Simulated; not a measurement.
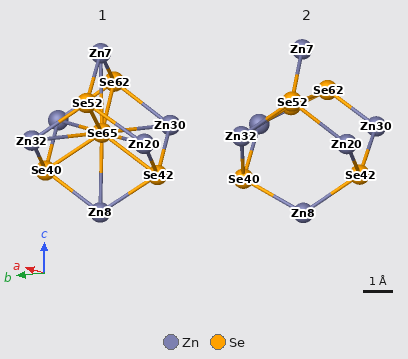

Two geometries of a defect cell of composition Zn32Se33 (cell charge −1), drawn at one scale. One is the start of a relaxation, the other its converged end. A ball-and-stick model of the atoms within 4.2 Å of the atom that moves most (axes of the cell of the calculation (origin shifted)), seen from a free direction.

The calculation used DFT, PBEsol, PAW, plane waves. (plane-wave cutoff 420 eV; k-point mesh 1 × 1 × 1; mesh shifted by (0.25, 0.25, 0.25); collinear spin; atoms relaxed in a fixed cell; force threshold 0.03 eV/Å; at most 80 steps)

**Which geometry has the lower energy?**

Structure 2 is the relaxed one. The energy falls by 4.689 eV per cell of the calculation in 11 accepted moves (12 points after the start). The largest force component goes from 2.6 to 0.02 eV/Å. The line search rejected the trial step at point 11 of the run. The largest move is that of a Se atom, 1.12 Å roughly along [2 1 3]. Largest moves by element: Se 1.12 Å, Zn 0.48 Å. The cell stays as it was. Near-neighbour distances that change, for instance: Se–Zn 2.400 → 3.948 Å, Se–Se 2.430 → 3.421 Å, Se–Zn 2.802 → 3.763 Å, Se–Zn 2.817 → 3.576 Å. Bonds break: Se–Se (2.43 → 3.42 Å), Se–Zn (2.40 → 3.95 Å), Se–Zn (2.80 → 3.76 Å). Bond angles that change, for instance: Zn–Se–Zn 89.5° → 138.8°, Zn–Se–Se 124.1° → 156.9°, Zn–Se–Zn 89.4° → 97.8°. Cost: 22 s on 1 × NVIDIA H100 80GB HBM3 with 11 threads of AMD EPYC 7R13 Processor, peak memory 1.8 GiB.

Limits of the set-up: the cell is charged, on a uniform background, and energies carry no finite-size correction.
